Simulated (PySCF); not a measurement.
NMR shielding calculation, with input and output: C4H5F3S

C4H5F3S, computed with GIAO PBE0/6-311G** NMR shielding, non-relativistic, gas phase (PySCF 2.14.0).

Some settings of this run were made unusual or wrong on purpose. The geometry comes from this level: GFN2-xTB.

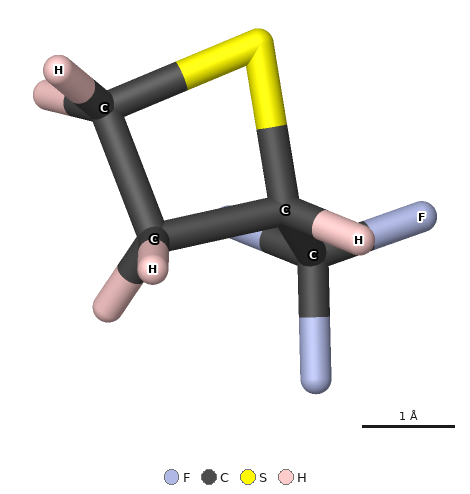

The input geometry (stick view, seen at a tilt). Bond lengths as drawn: C–C 1.52 to 1.53 Å, C–F 1.34 to 1.35 Å, C–H 1.09 Å and C–S 1.83 to 1.84 Å.

**Input file**
```
{"job": {"kind": "nmr", "xc": "PBE0", "basis": "6-311G**", "pop": false, "scf": {"conv": 0.001, "max_cycle": 100}}, "charge": 0, "multiplicity": 1}
F      2.531531     0.004405     1.061354
C      1.633056    -0.129902     0.080374
F      2.099605    -1.096708    -0.734994
F      1.655121     1.002104    -0.631748
C      0.249836    -0.483625     0.593689
C     -0.826346    -0.456450    -0.498334
C     -1.470983     0.863035    -0.067384
S     -0.531784     0.898185     1.510134
H      0.333532    -1.401920     1.176734
H     -1.508237    -1.299041    -0.400719
H     -0.421524    -0.448563    -1.510433
H     -1.203197     1.714649    -0.688279
H     -2.544999     0.834315     0.091877
```

The first line tells a small driver script what to run in PySCF; the rest is the geometry in Å.

Machine: 1 CPU thread, shared host.

Run as:
```bash
OMP_NUM_THREADS=1 python <driver script> task.json out
```

**Log**
```
final grid: 118256 points
cycle   1  E = -852.5425255248  dE =  1.267e+00  |g| = 9.045e-01  |ddm| = 3.015e+00
cycle   2  E = -852.3987983282  dE =  1.437e-01  |g| = 1.354e+00  |ddm| = 1.246e+00
cycle   3  E = -852.6764971534  dE = -2.777e-01  |g| = 6.613e-02  |ddm| = 7.428e-01
cycle   4  E = -852.6769705276  dE = -4.734e-04  |g| = 4.648e-02  |ddm| = 8.793e-02
cycle   5  E = -852.6774741240  dE = -5.036e-04  |g| = 7.764e-03  |ddm| = 4.604e-02
converged SCF energy = -852.6774741240

GIAO shielding tensors (ppm)
atom      isotropic    diamagn.    paramagn.     s11        s22        s33       span
  0 F      265.441     466.852    -201.411    184.663    266.216    345.445    160.782
  1 C       56.143     247.912    -191.769     52.229     54.536     61.664      9.435
  2 F      265.177     469.808    -204.630    183.016    269.281    343.235    160.220
  3 F      275.521     472.009    -196.488    193.818    275.655    357.089    163.271
  4 C      144.258     250.749    -106.491    129.069    149.938    153.767     24.698
  5 C      163.148     247.345     -84.197    136.714    170.170    182.559     45.844
  6 C      161.850     248.272     -86.422    147.228    154.439    183.884     36.656
  7 S      491.434    1053.728    -562.295    235.911    375.182    863.207    627.296
  8 H       28.507      30.494      -1.987     23.706     29.001     32.815      9.109
  9 H       28.870      30.697      -1.827     25.383     27.279     33.949      8.566
 10 H       29.493      30.559      -1.066     25.442     28.066     34.971      9.528
 11 H       28.375      29.673      -1.298     24.866     26.704     33.554      8.688
 12 H       29.123      29.511      -0.388     25.127     26.599     35.642     10.515
```

**Outcome**

| quantity | value |
| --- | --- |
| outcome | converged |
| total energy | −852.677474 hartree |
| HOMO | −6.93 eV |
| LUMO | −0.36 eV |
| dipole moment | 2.86 D |
| isotropic shielding, F | 265.2 to 275.5 ppm |
| isotropic shielding, C | 56.1 to 163.1 ppm |
| isotropic shielding, S | 491.4 ppm |
| isotropic shielding, H | 28.4 to 29.5 ppm |
| wall time | 16 s |
| peak memory | 0.79 GiB |

**What went wrong**

Some settings of this run were drawn to be unusual or wrong. It converged; results that depend on the unusual settings are not reference values.

Hardware: one thread of Intel Xeon Platinum 8488C. The machine was shared with other jobs.
